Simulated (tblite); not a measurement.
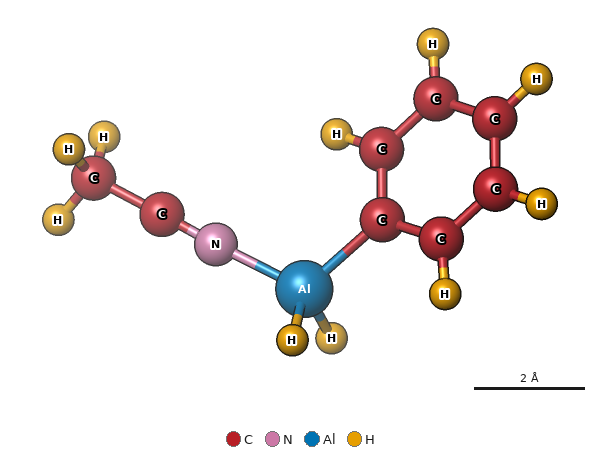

Figure 1. The starting structure (ball-and-stick view, seen at a tilt). Sticks mark near contacts.

**Geometry relaxation of C₈H₁₀AlN (part 1 of 2)**

System: C₈H₁₀AlN, SMILES CC#[N+][AlH2-][c]1ccccc1.
Method: GFN2-xTB geometry optimisation, gas phase (tblite 0.8.0).

It belongs to a series of runs on one base structure; here: H on Al replaced by Ph.

### The input
```
{"job": {"kind": "relax", "xc": "GFN2-xTB", "basis": "xTB"}, "charge": 0, "multiplicity": 1}
C      4.262900     0.730600    -1.263500
C      3.114100    -0.020000    -0.724000
N      2.229900    -0.616000    -0.260600
Al     0.760600    -1.522500     0.459100
C     -0.919900    -0.534500     0.301600
C     -0.949400     0.836500     0.162900
C     -2.127300     1.563000     0.037700
C     -3.349100     0.899700     0.048600
C     -3.325300    -0.479600     0.174200
C     -2.149600    -1.192300     0.300900
H      4.279600     1.764200    -0.845500
H      4.210400     0.826400    -2.344200
H      5.176800     0.239600    -0.888800
H      1.015400    -1.769200     2.040600
H      0.604200    -2.923400    -0.261400
H     -0.005200     1.352300     0.175200
H     -2.095400     2.649400    -0.054800
H     -4.256000     1.473200    -0.053200
H     -4.283900    -0.984200     0.180800
H     -2.198000    -2.282300     0.401600
```

The first line tells a small driver script what to run in tblite; the rest is the geometry in Å.

Hardware: 1 CPU thread, shared host.

Run as:
```bash
OMP_NUM_THREADS=1 python <driver script> task.json out
```

### The program's output
```
step      E/eV     max force
  0    -711.53649    2.771
  1    -711.72878    2.641
  2    -711.73703    6.028
  3    -711.91400    0.570
  4    -711.94286    0.554
  5    -711.98037    0.574
  6    -711.99921    0.494
  7    -712.01068    0.308
  8    -712.02144    0.315
  9    -712.03477    0.352
 10    -712.04707    0.353
 11    -712.05742    0.346
 12    -712.06684    0.265
 13    -712.07614    0.290
 14    -712.08386    0.287
 15    -712.08900    0.238
 16    -712.09218    0.135
 17    -712.09430    0.129
 18    -712.09576    0.092
 19    -712.09668    0.079
 20    -712.09740    0.063
 21    -712.09817    0.075
 22    -712.09895    0.067
 23    -712.09971    0.069
 24    -712.10054    0.086
 25    -712.10151    0.082
 26    -712.10244    0.083
 27    -712.10306    0.054
 28    -712.10337    0.045
 29    -712.10360    0.039
 30    -712.10386    0.048
 31    -712.10414    0.051
 32    -712.10442    0.054
 33    -712.10474    0.047
 34    -712.10515    0.067
 35    -712.10569    0.066
 36    -712.10635    0.093
 37    -712.10702    0.083
 38    -712.10759    0.056
 39    -712.10801    0.059
 40    -712.10832    0.049
 41    -712.10858    0.053
 42    -712.10882    0.036
 43    -712.10906    0.042
 44    -712.10929    0.037
 45    -712.10955    0.056
 46    -712.10990    0.060
 47    -712.11042    0.066
 48    -712.11122    0.083
 49    -712.11233    0.084
 50    -712.11372    0.104
 51    -712.11524    0.099
 52    -712.11675    0.088
 53    -712.11816    0.085
 54    -712.11950    0.085
 55    -712.12083    0.107
 56    -712.12209    0.093
 57    -712.12310    0.075
 58    -712.12346    0.136
 59    -712.12443    0.052
 60    -712.12488    0.041
 61    -712.12533    0.047
 62    -712.12572    0.042
 63    -712.12615    0.036
 64    -712.12653    0.037
 65    -712.12691    0.040
 66    -712.12734    0.046
 67    -712.12780    0.036
 68    -712.12818    0.036
 69    -712.12854    0.040
 70    -712.12899    0.046
 71    -712.12966    0.056
 72    -712.13059    0.068
 73    -712.13156    0.059
 74    -712.13221    0.033
 75    -712.13248    0.029
 76    -712.13262    0.024
 77    -712.13275    0.021
 78    -712.13290    0.030
 79    -712.13308    0.038
 80    -712.13326    0.032
 81    -712.13341    0.027
 82    -712.13352    0.030
 83    -712.13368    0.040
 84    -712.13394    0.051
 85    -712.13433    0.053
 86    -712.13474    0.035
 87    -712.13502    0.038
 88    -712.13523    0.037
 89    -712.13550    0.044
 90    -712.13593    0.052
 91    -712.13647    0.054
 92    -712.13698    0.053
 93    -712.13735    0.042
 94    -712.13765    0.044
 95    -712.13793    0.036
 96    -712.13815    0.025
 97    -712.13829    0.021
 98    -712.13837    0.018
 99    -712.13842    0.015
100    -712.13848    0.022
101    -712.13853    0.015
102    -712.13858    0.019
103    -712.13865    0.019
104    -712.13874    0.017
105    -712.13880    0.085
106    -712.13887    0.034
107    -712.13892    0.018
108    -712.13896    0.010
109    -712.13898    0.010
110    -712.13903    0.012
111    -712.13907    0.013
112    -712.13910    0.012
113    -712.13912    0.015
114    -712.13916    0.017
115    -712.13922    0.022
116    -712.13933    0.028
117    -712.13952    0.050
118    -712.13979    0.069
119    -712.14014    0.077
120    -712.14056    0.065
121    -712.14103    0.044
122    -712.14148    0.048
123    -712.14190    0.039
124    -712.14233    0.068
125    -712.14282    0.111
126    -712.14339    0.083
127    -712.14428    0.059
128    -712.14580    0.062
129    -712.14651    0.075
130    -712.14728    0.192
131    -712.14832    0.156
132    -712.14941    0.077
133    -712.15060    0.097
134    -712.15176    0.126
135    -712.15225    0.092
136    -712.15290    0.091
137    -712.15339    0.104
138    -712.15406    0.062
139    -712.15445    0.114
140    -712.15471    0.064
141    -712.15495    0.050
142    -712.15507    0.036
143    -712.15514    0.038
144    -712.15521    0.031
145    -712.15529    0.040
146    -712.15540    0.028
147    -712.15550    0.030
148    -712.15561    0.019
149    -712.15569    0.020
150    -712.15575    0.017
151    -712.15578    0.021
152    -712.15581    0.014
153    -712.15585    0.013
154    -712.15589    0.011
155    -712.15593    0.017
156    -712.15596    0.011
157    -712.15598    0.009
```

### Trajectory as extended XYZ (Å, eV, eV/Å), 11 of the 158 frames kept, from step=0 to step=157
```
20
Properties=species:S:1:pos:R:3:forces:R:3 step=0 energy=-711.53649
C     4.2629    0.7306   -1.2635   -0.8850  -0.1420   1.3160
C     3.1141   -0.0200   -0.7240    0.2880   0.3240  -0.1030
N     2.2299   -0.6160   -0.2606    1.7030   1.1860  -0.8900
Al    0.7606   -1.5225    0.4591   -1.2710  -1.9740   1.4720
C    -0.9199   -0.5345    0.3016   -0.0860  -0.2070  -0.3910
C    -0.9494    0.8365    0.1629   -0.5070   0.8910  -0.0560
C    -2.1273    1.5630    0.0377   -0.0560   0.1690   0.0910
C    -3.3491    0.8997    0.0486    0.9380   0.2070  -0.0480
C    -3.3253   -0.4796    0.1742   -0.6750  -0.0800   0.0680
C    -2.1496   -1.1923    0.3009   -0.2160  -0.2200  -0.0260
H     4.2796    1.7642   -0.8455   -0.2630  -0.6560  -0.1470
H     4.2104    0.8264   -2.3442    0.0600  -0.3160   0.0190
H     5.1768    0.2396   -0.8888   -0.3040   0.0490  -0.4620
H     1.0154   -1.7692    2.0406    0.5050   0.3430  -0.5010
H     0.6042   -2.9234   -0.2614    0.4280   0.2600  -0.2580
H    -0.0052    1.3523    0.1752    0.3120   0.3620  -0.0570
H    -2.0954    2.6494   -0.0548   -0.0030  -0.2420  -0.0040
H    -4.2560    1.4732   -0.0532   -0.1540  -0.1680   0.0120
H    -4.2839   -0.9842    0.1808    0.0320  -0.1970   0.0150
H    -2.1980   -2.2823    0.4016    0.1550   0.4110  -0.0510
20
Properties=species:S:1:pos:R:3:forces:R:3 step=16 energy=-712.09218
C     4.1994    0.6924   -1.1962   -0.0290  -0.0080  -0.0140
C     3.0898   -0.0332   -0.6701   -0.0390   0.0000   0.0310
N     2.1832   -0.5986   -0.2531    0.0060   0.0080  -0.0150
Al    0.6971   -1.6851    0.5533   -0.0390   0.1070  -0.0730
C    -0.9045   -0.4960    0.2593   -0.0770   0.0880   0.0040
C    -0.9547    0.9011    0.1444    0.0230   0.0720  -0.0230
C    -2.1447    1.6003    0.0321   -0.0110  -0.0220   0.0100
C    -3.3516    0.9215    0.0386    0.0160  -0.0230   0.0520
C    -3.3502   -0.4578    0.1640   -0.0040  -0.0160  -0.0050
C    -2.1502   -1.1417    0.2656   -0.0180  -0.0150  -0.0200
H     4.1855    1.7109   -0.8026   -0.0090  -0.0540  -0.0090
H     4.1203    0.7280   -2.2857    0.0340  -0.0170   0.0840
H     5.1372    0.2103   -0.9099   -0.1070   0.0080  -0.0290
H     1.3300   -1.7563    1.9776    0.0480   0.0130   0.0300
H     0.8216   -2.9794   -0.3142   -0.0260   0.0180  -0.0020
H    -0.0272    1.4633    0.1390    0.0780  -0.0100   0.0170
H    -2.1446    2.6804   -0.0523    0.0600  -0.0250  -0.0180
H    -4.2845    1.4656   -0.0416    0.0460  -0.0440   0.0000
H    -4.2924   -0.9910    0.1887    0.0380  -0.0340  -0.0240
H    -2.1646   -2.2241    0.3504    0.0100  -0.0460   0.0060
20
Properties=species:S:1:pos:R:3:forces:R:3 step=31 energy=-712.10414
C     4.1701    0.6795   -1.1868   -0.0180  -0.0020   0.0250
C     3.0473   -0.0261   -0.6710   -0.0190   0.0010  -0.0050
N     2.1338   -0.5843   -0.2624   -0.0180   0.0010  -0.0110
Al    0.6946   -1.6640    0.5579   -0.0010  -0.0300  -0.0350
C    -0.8957   -0.4808    0.2709    0.0020  -0.0010  -0.0020
C    -0.9403    0.9138    0.1489   -0.0120   0.0040   0.0080
C    -2.1351    1.6020    0.0334    0.0170   0.0150   0.0070
C    -3.3362    0.9121    0.0458    0.0080   0.0040  -0.0080
C    -3.3326   -0.4688    0.1549    0.0030   0.0010   0.0030
C    -2.1303   -1.1451    0.2595   -0.0100   0.0120  -0.0020
H     4.1693    1.6950   -0.7917    0.0120   0.0180  -0.0030
H     4.1076    0.7119   -2.2738    0.0210   0.0060  -0.0280
H     5.0874    0.1746   -0.8865    0.0250  -0.0060  -0.0060
H     1.3874   -1.7152    1.9603    0.0150  -0.0170   0.0070
H     0.7796   -2.9543   -0.3239   -0.0140   0.0060   0.0490
H    -0.0066    1.4684    0.1459   -0.0100   0.0050   0.0120
H    -2.1352    2.6809   -0.0628   -0.0040  -0.0140   0.0060
H    -4.2710    1.4507   -0.0298    0.0000  -0.0130  -0.0110
H    -4.2699   -1.0093    0.1626   -0.0020  -0.0140  -0.0060
H    -2.1295   -2.2304    0.3360    0.0070   0.0210   0.0000
20
Properties=species:S:1:pos:R:3:forces:R:3 step=47 energy=-712.11042
C     4.1572    0.6760   -1.1884   -0.0270  -0.0060   0.0420
C     3.0027   -0.0086   -0.7161   -0.0050  -0.0250   0.0050
N     2.0755   -0.5676   -0.3403   -0.0100  -0.0360  -0.0100
Al    0.6949   -1.6684    0.5665   -0.0110   0.0130   0.0430
C    -0.8803   -0.4582    0.2992    0.0210   0.0120  -0.0010
C    -0.9374    0.9364    0.1876   -0.0020   0.0150   0.0080
C    -2.1367    1.6128    0.0488    0.0010  -0.0020   0.0050
C    -3.3278    0.9052    0.0272   -0.0140  -0.0080   0.0000
C    -3.3131   -0.4759    0.1306    0.0200  -0.0090  -0.0040
C    -2.1050   -1.1364    0.2567    0.0170  -0.0150   0.0080
H     4.1746    1.6876   -0.7853   -0.0070   0.0280   0.0100
H     4.1361    0.7190   -2.2757    0.0150   0.0040  -0.0530
H     5.0459    0.1405   -0.8580    0.0570  -0.0050  -0.0100
H     1.4847   -1.7105    1.9233    0.0020   0.0290  -0.0290
H     0.6775   -3.0097   -0.2314   -0.0060   0.0110  -0.0130
H    -0.0093    1.4980    0.2120    0.0050   0.0370   0.0090
H    -2.1522    2.6935   -0.0406    0.0150  -0.0640   0.0100
H    -4.2683    1.4278   -0.0703   -0.0280   0.0330  -0.0100
H    -4.2429   -1.0293    0.1146   -0.0060   0.0030  -0.0090
H    -2.0814   -2.2216    0.3269   -0.0370  -0.0130  -0.0020
20
Properties=species:S:1:pos:R:3:forces:R:3 step=63 energy=-712.12615
C     4.1525    0.6529   -1.1903   -0.0120  -0.0060  -0.0100
C     3.0040   -0.1011   -0.8137   -0.0060  -0.0120  -0.0070
N     2.0771   -0.7157   -0.5329    0.0140  -0.0010  -0.0100
Al    0.7048   -1.6357    0.5894   -0.0080   0.0040   0.0060
C    -0.8747   -0.4177    0.3831    0.0080  -0.0130   0.0030
C    -0.9585    0.9765    0.2966    0.0160  -0.0130  -0.0100
C    -2.1643    1.6254    0.0974    0.0170  -0.0100   0.0020
C    -3.3369    0.8953   -0.0149    0.0230   0.0080   0.0210
C    -3.2946   -0.4869    0.0744    0.0020   0.0040  -0.0040
C    -2.0808   -1.1222    0.2654    0.0050   0.0090  -0.0180
H     4.1000    1.6455   -0.7424   -0.0080  -0.0150  -0.0010
H     4.1855    0.7463   -2.2765    0.0080   0.0090   0.0130
H     5.0548    0.1483   -0.8422   -0.0350   0.0010   0.0040
H     1.6801   -1.5716    1.8257   -0.0340   0.0030  -0.0110
H     0.5148   -3.0290   -0.0861    0.0260   0.0010   0.0210
H    -0.0484    1.5617    0.3854   -0.0130   0.0130   0.0050
H    -2.1908    2.7051    0.0250   -0.0270   0.0070   0.0040
H    -4.2782    1.4056   -0.1701    0.0080  -0.0260   0.0020
H    -4.2072   -1.0632   -0.0088    0.0030   0.0170   0.0000
H    -2.0443   -2.2089    0.3228    0.0150   0.0190  -0.0080
```

Time and hardware: the GFN2-xTB geometry optimisation behind this (20 atoms in its input) took 1.2 s of wall time on one thread of Arm Neoverse V2, with a peak memory of 0.17 GiB. The machine was shared with other jobs, which can slow a run.
